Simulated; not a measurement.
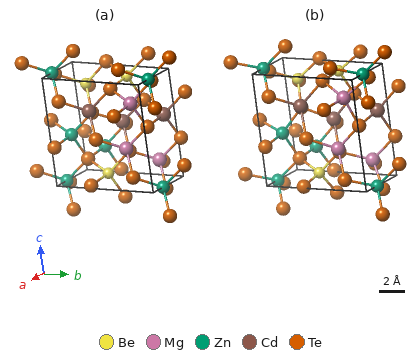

The structure of solid MgBeZnCdTe$_{4}$ (a generated structure, set up in P1) (coarse preliminary run) before (left) and after (right) a relaxation, at one scale.

Style: ball-and-stick. Shown: the cell of the calculation, slightly off an axis.

Case: elements placed on the wurtzite lattice at random.

Level of theory: DFT PBE, scalar-relativistic, plane waves, PAW. Set-up: plane-wave cutoff 420 eV; k-point mesh 2 × 2 × 2; occupations gaussian; smearing width 0.1 eV; mesh shifted by (0.5, 0.5, 0.5); no spin polarisation; cell and atoms relaxed; force threshold 0.04 eV/Å; at most 50 steps.

Q: Describe what moved and what it gained.

A: The largest move relative to the cell is that of a Te atom, 0.36 Å roughly along [0 3 −1]. Largest moves by element: Te 0.36 Å, Mg 0.18 Å, Cd 0.17 Å, Zn 0.14 Å, Be 0.12 Å. The drawn cell changes as follows: a 7.460 → 7.566 Å (+1.4 %), b 10.214 → 10.533 Å (+3.1 %), c 10.214 → 10.577 Å (+3.6 %), α 78.5° → 77.9°, β 68.6° → 68.7°; the volume changes by +8.3 %. Some distances before and after: Cd–Te 2.600 → 2.863 Å, Mg–Te 2.566 → 2.816 Å, Cd–Te 2.601 → 2.841 Å, Cd–Te 2.628 → 2.861 Å. Bond angles that change, for instance: Mg–Te–Mg 110.6° → 96.4°, Be–Te–Zn 108.2° → 121.6°, Be–Te–Zn 110.4° → 123.1°. The space group stays P1 (No. 1). Over 4 accepted moves (5 points after the start) the energy falls by 154 meV per atom. The largest force component goes from 2.1 to 0.015 eV/Å. The pressure goes from 5.72 to 0.00 GPa. At 1 point the geometry stayed and the basis and grid were re-selected for the new cell (energy shift of 0.4 meV per atom at most each time). Cost: 89 s on 4 threads of Intel(R) Xeon(R) Platinum 8488C (Sapphire Rapids), with other jobs on the host, peak memory 2.9 GiB.
